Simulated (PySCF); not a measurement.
# Geometry relaxation of C3H5O (charge −1)

- system: C3H5O, charge −1
- method: PBE0-D3(BJ)/ma-def2-SVP geometry optimisation, gas phase (PySCF 2.14.0)

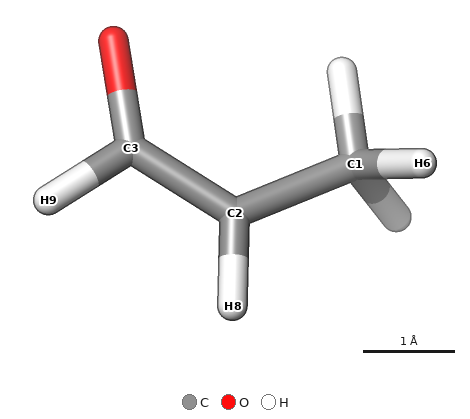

The starting structure (stick view, seen at a tilt; atoms are numbered from 1 in the order of the input).

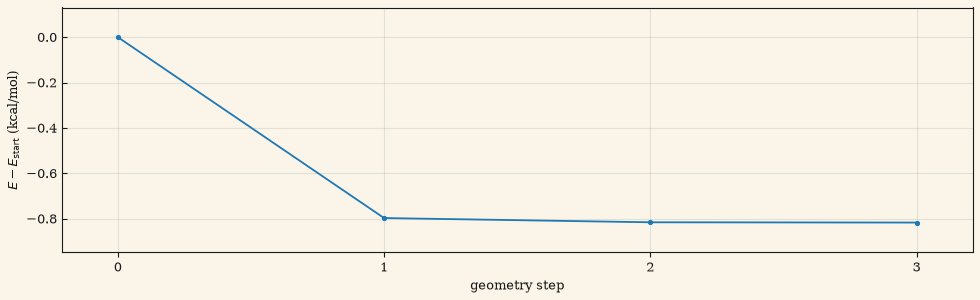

Progress of the relaxation, step by step (steps are counted from 0).

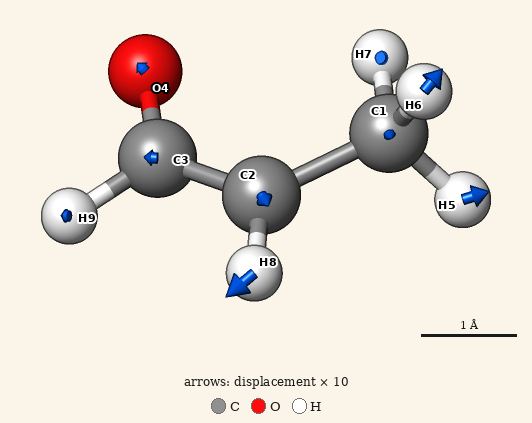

The starting structure with the displacements as blue arrows, magnified 10 times (ball-and-stick view, seen at a tilt). The two geometries are laid on each other by the best rigid fit. The largest move after the best rigid fit is that of H8, 0.040 Å. Largest moves by element: H 0.040 Å, C 0.017 Å, O 0.013 Å. Distances before and after: C2–C3 1.358 → 1.387 Å, C1–H7 1.089 → 1.103 Å, C1–H5 1.102 → 1.112 Å, C3–H9 1.138 → 1.132 Å. Among the angles that change: C1–C2–H8 117.2° → 119.6°. After 3 geometry steps the energy has fallen by 0.82 kcal/mol. Largest force component: 1.3 eV/Å at the start, 0.016 eV/Å at the end. (Atoms are counted from 1 in the order of the input.)

The input that produced these results follows, with the program's output.

The input
```
{"job": {"xc": "PBE0", "basis": "ma-def2-SVP", "d3": "d3bj", "grid": 1, "kind": "geom"}, "charge": -1, "multiplicity": 1}
C     -1.026455     0.608676    -0.137494
C      0.165387    -0.253217    -0.427179
C      1.329658    -0.159750     0.264730
O      1.647881     0.603275     1.219629
H     -1.911694     0.025381     0.162497
H     -1.329477     1.220434    -1.001843
H     -0.766765     1.277589     0.681206
H      0.069584    -0.980885    -1.229379
H      2.121638    -0.893596    -0.093509
```

The first line tells a small driver script what to run in PySCF; the rest is the geometry in Å.

Command:
```bash
OMP_NUM_THREADS=1 python <driver script> task.json out
```

Output
```
step   0  E = -192.19501824  max force = 0.025076
step   1  E = -192.19628871  max force = 0.003612
step   2  E = -192.19631852  max force = 0.000906
step   3  E = -192.19632039  max force = 0.000308
optimisation converged
```

Trajectory as extended XYZ (Å, eV, eV/Å), 4 frames, from step=0 to step=3
```
9
Properties=species:S:1:pos:R:3:forces:R:3 step=0 energy=-5229.89283
C    -1.0265    0.6087   -0.1375    0.3086  -0.3749  -0.2159
C     0.1654   -0.2532   -0.4272   -1.2895   0.1321  -0.5125
C     1.3297   -0.1598    0.2647    1.2380  -0.2059   0.4122
O     1.6479    0.6033    1.2196    0.0599   0.2135   0.2465
H    -1.9117    0.0254    0.1625   -0.2763  -0.0695   0.1071
H    -1.3295    1.2204   -1.0018   -0.1404   0.2203  -0.1669
H    -0.7668    1.2776    0.6812    0.0275   0.3429   0.3605
H     0.0696   -0.9809   -1.2294    0.1366  -0.3048  -0.2470
H     2.1216   -0.8936   -0.0935   -0.0645   0.0464   0.0160
9
Properties=species:S:1:pos:R:3:forces:R:3 step=1 energy=-5229.92740
C    -1.0278    0.6023   -0.1374   -0.1144   0.0754   0.0170
C     0.1549   -0.2587   -0.4380    0.0790  -0.1038  -0.0550
C     1.3482   -0.1616    0.2606   -0.0965   0.1858   0.1314
O     1.6609    0.6118    1.2146    0.0092  -0.0743  -0.0739
H    -1.9324    0.0347    0.1775    0.0325   0.0310  -0.0076
H    -1.3519    1.2394   -0.9910    0.0076  -0.0183   0.0439
H    -0.7660    1.2818    0.6935   -0.0078  -0.0323  -0.0369
H     0.0913   -1.0066   -1.2401   -0.0026   0.0161   0.0158
H     2.1307   -0.8888   -0.0982    0.0930  -0.0795  -0.0347
9
Properties=species:S:1:pos:R:3:forces:R:3 step=2 energy=-5229.92821
C    -1.0312    0.6026   -0.1329   -0.0066   0.0054   0.0009
C     0.1533   -0.2602   -0.4389    0.0083   0.0077   0.0219
C     1.3491   -0.1576    0.2559    0.0357  -0.0466  -0.0371
O     1.6707    0.6137    1.2053   -0.0065   0.0075  -0.0018
H    -1.9340    0.0363    0.1845    0.0033   0.0033   0.0008
H    -1.3573    1.2421   -0.9821    0.0002  -0.0004   0.0062
H    -0.7652    1.2792    0.6977   -0.0012  -0.0109  -0.0108
H     0.0877   -1.0090   -1.2388   -0.0008   0.0012   0.0020
H     2.1341   -0.8904   -0.1094   -0.0324   0.0327   0.0178
9
Properties=species:S:1:pos:R:3:forces:R:3 step=3 energy=-5229.92827
C    -1.0326    0.6000   -0.1287    0.0117  -0.0075  -0.0038
C     0.1525   -0.2614   -0.4386   -0.0077   0.0043   0.0138
C     1.3516   -0.1544    0.2494    0.0037  -0.0059  -0.0158
O     1.6753    0.6217    1.1944    0.0019   0.0057   0.0016
H    -1.9335    0.0328    0.1908   -0.0031  -0.0033   0.0021
H    -1.3615    1.2405   -0.9757   -0.0021   0.0035  -0.0024
H    -0.7642    1.2753    0.7015    0.0010   0.0019   0.0030
H     0.0839   -1.0126   -1.2358   -0.0011  -0.0021  -0.0008
H     2.1357   -0.8854   -0.1160   -0.0043   0.0035   0.0023
```

Key numbers

```tsv
quantity	value
outcome	converged
total energy	−192.196320 hartree
point group	Cs
hardware	1 CPU thread, shared host
wall time	5.9 s
peak memory	0.43 GiB
```

Hardware: one thread of Intel Xeon 6975P-C. The machine was shared with other jobs.
